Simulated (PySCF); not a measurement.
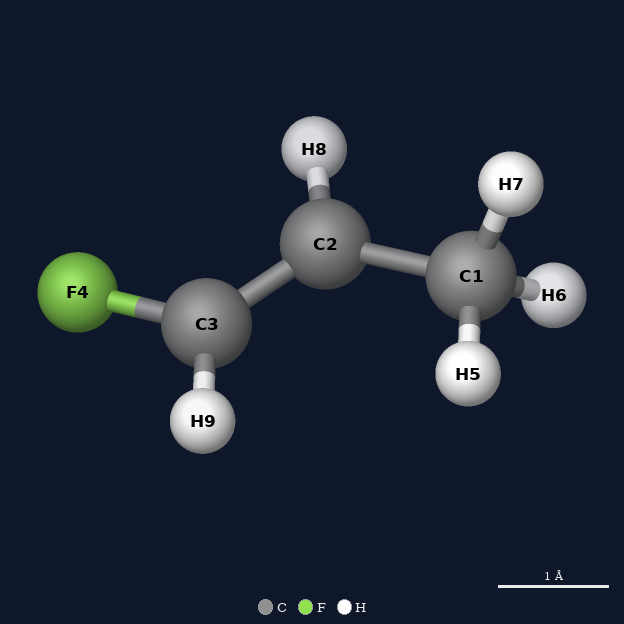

The view is orthographic, and the bar gives the scale. Computed geometry: PBE0-D3(BJ)/def2-SVP optimisation. No frequency run is at hand to confirm it as a minimum.

Give an XYZ file in the frame of the picture: x to the right, y up, z towards the viewer, origin at the mean of the atomic positions.

```xyz
9
C3H5F
C    1.13   0.07   0.27
C   -0.21   0.37  -0.33
C   -1.29  -0.36  -0.11
F   -2.47  -0.07  -0.65
H    1.10  -0.82   0.91
H    1.89  -0.10  -0.52
H    1.49   0.92   0.88
H   -0.31   1.24  -0.99
H   -1.33  -1.25   0.53
```

Run time: the PBE0-D3(BJ)/def2-SVP geometry optimisation behind this (9 atoms in its input) took 20 s on one thread (processor not recorded).
